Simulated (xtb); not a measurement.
# GFN1-xTB run of C3H4N2 (SMILES [H]/N=C1/C=NC1)

Aim: the energy change on altering one bond length of C3H4N2 at GFN1-xTB, from 2 runs. 

The calculation is run with xtb 6.7.1.

2 further runs of the same task are left out: 1 that didn't finish, 1 set aside as unsound or not needed.

## Step 1: The molecule

C3H4N2 has 9 atoms, charge 0, and is taken as a singlet. As SMILES, `[H]/N=C1/C=NC1`. The coordinates come from a GFN2-xTB relaxation.

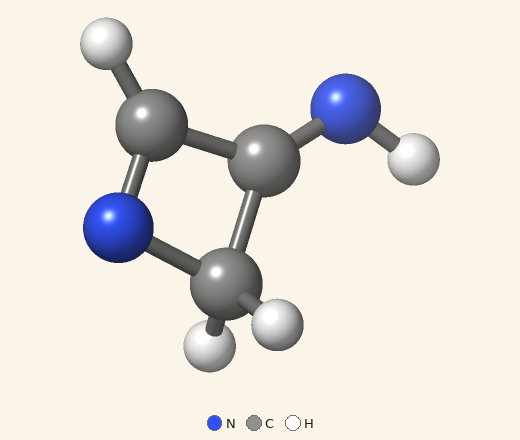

The structure, seen from a chosen angle (nitrogen blue, carbon grey, hydrogen white).

## Step 2: Energy and forces at GFN1-xTB

File struc.xyz:

```xyz
9

N     -0.453730     1.616430    -0.683740
C     -0.035990     0.514160    -0.278280
C      1.215770    -0.239490    -0.433020
N      0.878370    -1.240030     0.297060
C     -0.463290    -0.679310     0.590350
H     -1.391810     1.878830    -0.387310
H      2.142500    -0.079590    -0.954370
H     -1.273170    -1.294370     0.200300
H     -0.618670    -0.476630     1.649020
```

The run is started by

```sh
$ xtb --grad --json --gfn1 --parallel 1 -- struc.xyz > xtb.out
```

Standard output:

```text
* xtb version 6.7.1
[...]
[WARNING] Please study the warnings concerning your input carefully
-1- prog_main_parseArguments: The use of '--gfn1' is discouraged, please use '--gfn 1' next time
########################################################################
[...]
          :  # basis functions                  28          :
[...]
          :  # electrons                        26          :
[...]
          :  Hamiltonian                  GFN1-xTB          :
[...]
          :  net charge                          0          :
          :  unpaired electrons                  0          :
[...]
   *** convergence criteria satisfied after 9 iterations ***
[...]
         ::                     SUMMARY                     ::
         :::::::::::::::::::::::::::::::::::::::::::::::::::::
         :: total energy             -14.795178163500 Eh    ::
         :: gradient norm              0.026150378688 Eh/a0 ::
         :: HOMO-LUMO gap              3.026270287846 eV    ::
         ::.................................................::
         :: SCC energy               -14.984823293472 Eh    ::
         :: -> electrostatic           0.029665045789 Eh    ::
         :: repulsion energy           0.192281497593 Eh    ::
         :: dispersion energy         -0.002636367621 Eh    ::
         :: halogen bond corr.         0.000000000000 Eh    ::
         :: add. restraining           0.000000000000 Eh    ::
         :: total charge              -0.000000000000 e     ::
         :::::::::::::::::::::::::::::::::::::::::::::::::::::
[...]
        13        2.0000           -0.4294825             -11.6868 (HOMO)
        14                         -0.3182691              -8.6605 (LUMO)
[...]
     #   Z sym  total        # sym  WBO       # sym  WBO       # sym  WBO
 ---------------------------------------------------------------------------
     1   7 N    3.045 --     2 C    1.904     6 H    0.941     4 N    0.120
     2   6 C    3.953 --     1 N    1.904     3 C    1.056     5 C    0.958
     3   6 C    3.959 --     4 N    1.849     2 C    1.056     7 H    0.970
     4   7 N    3.004 --     3 C    1.849     5 C    0.987     1 N    0.120
     5   6 C    3.974 --     4 N    0.987     9 H    0.970     8 H    0.970
                             2 C    0.958
     6   1 H    0.975 --     1 N    0.941
     7   1 H    1.007 --     3 C    0.970
     8   1 H    1.012 --     5 C    0.970
     9   1 H    1.012 --     5 C    0.970
 ---------------------------------------------------------------------------
[...]
          | TOTAL ENERGY              -14.795178163500 Eh   |
          | GRADIENT NORM               0.026150378688 Eh/α |
          | HOMO-LUMO GAP               3.026270287846 eV   |
           -------------------------------------------------
[...]
```

Standard error:

```text
normal termination of xtb
```

Wall time 0.035 s (1 thread of Intel Xeon 6975P-C (Granite Rapids), shared host).

## Step 3: The distorted shape: the energy at GFN1-xTB

File xcontrol:

```
$chrg 0
$spin 0
$end
```

File coord:

```
$coord
     -0.092186509538      3.635766923366     -0.923531833818  n
      0.697227681764      1.552778507974     -0.157323479327  c
      3.062711255525      0.128586414150     -0.449739699852  c
      2.425117661076     -1.762160162583      0.929911549215  n
     -0.110252291289     -0.702552929983      1.484149324306  c
     -1.864900792527      4.131631058467     -0.363360318695  h
      4.813977147000      0.430753621478     -1.434948414926  h
     -2.405942610090     -2.446004803932      0.378512142763  h
     -0.403877936533     -0.319543239044      3.484745680664  h
$end
```

The run is started by

```sh
$ xtb coord --gfn 1 -I xcontrol > run.log
```

Standard output:

```text
* xtb version 6.7.1
[...]
          :  # basis functions                  28          :
[...]
          :  # electrons                        26          :
[...]
          :  Hamiltonian                  GFN1-xTB          :
[...]
          :  net charge                          0          :
          :  unpaired electrons                  0          :
[...]
   *** convergence criteria satisfied after 9 iterations ***
[...]
         ::                     SUMMARY                     ::
         :::::::::::::::::::::::::::::::::::::::::::::::::::::
         :: total energy             -14.722278516119 Eh    ::
         :: gradient norm              0.115060177445 Eh/a0 ::
         :: HOMO-LUMO gap              3.006951452928 eV    ::
         ::.................................................::
         :: SCC energy               -14.895223894307 Eh    ::
         :: -> electrostatic           0.029183209836 Eh    ::
         :: repulsion energy           0.175778275916 Eh    ::
         :: dispersion energy         -0.002832897727 Eh    ::
         :: halogen bond corr.         0.000000000000 Eh    ::
         :: add. restraining           0.000000000000 Eh    ::
         :: total charge               0.000000000000 e     ::
         :::::::::::::::::::::::::::::::::::::::::::::::::::::
[...]
        13        2.0000           -0.4319187             -11.7531 (HOMO)
        14                         -0.3214153              -8.7462 (LUMO)
[...]
     #   Z sym  total        # sym  WBO       # sym  WBO       # sym  WBO
 ---------------------------------------------------------------------------
     1   7 n    3.050 --     2 c    1.900     6 h    0.939     4 n    0.124
     2   6 c    3.954 --     1 n    1.900     3 c    1.048     5 c    0.965
     3   6 c    3.957 --     4 n    1.824     2 c    1.048     7 h    0.968
     4   7 n    2.999 --     3 c    1.824     5 c    1.002     1 n    0.124
     5   6 c    3.946 --     4 n    1.002     9 h    0.978     2 c    0.965
                             8 h    0.908
     6   1 h    0.974 --     1 n    0.939
     7   1 h    1.007 --     3 c    0.968
     8   1 h    1.002 --     5 c    0.908
     9   1 h    1.023 --     5 c    0.978
 ---------------------------------------------------------------------------
[...]
          | TOTAL ENERGY              -14.722278516119 Eh   |
          | GRADIENT NORM               0.115060177445 Eh/α |
          | HOMO-LUMO GAP               3.006951452928 eV   |
           -------------------------------------------------
[...]
```

Standard error:

```text
normal termination of xtb
```

Wall time 0.035 s (1 thread of Intel Xeon 6975P-C (Granite Rapids), shared host).

## Step 4: Outcome

Level: GFN1-xTB.

| quantity | value |
| --- | --- |
| first shape: total energy | -14.79518 Eh |
| first shape: dipole moment | 2.19 D |
| first shape: HOMO energy | -11.69 eV |
| first shape: LUMO energy | -8.66 eV |
| first shape: HOMO–LUMO gap | 3.03 eV |
| first shape: dispersion energy | -6.92 kJ/mol |
| first shape: largest force on an atom | 1.018 eV/Å |
| distorted shape: total energy | -14.72228 Eh |
| distorted shape: dipole moment | 1.93 D |
| distorted shape: HOMO energy | -11.75 eV |
| distorted shape: LUMO energy | -8.75 eV |
| distorted shape: HOMO–LUMO gap | 3.01 eV |
| distorted shape: dispersion energy | -7.44 kJ/mol |
| energy change with the C5–H8 bond stretched from 1.089 to 1.634 Å | 1.984 eV |

**Reading.** With the C5–H8 bond stretched from 1.089 to 1.634 Å the energy rises by 1.98 eV (46 kcal/mol). The first shape isn't relaxed at this level, so the change isn't measured from a minimum. The largest force (first shape) is 1.02 eV/Å: the shape isn't a stationary point for this species at this level. Mulliken charges (first shape) run from -0.40 on N1 to +0.21 on H6.
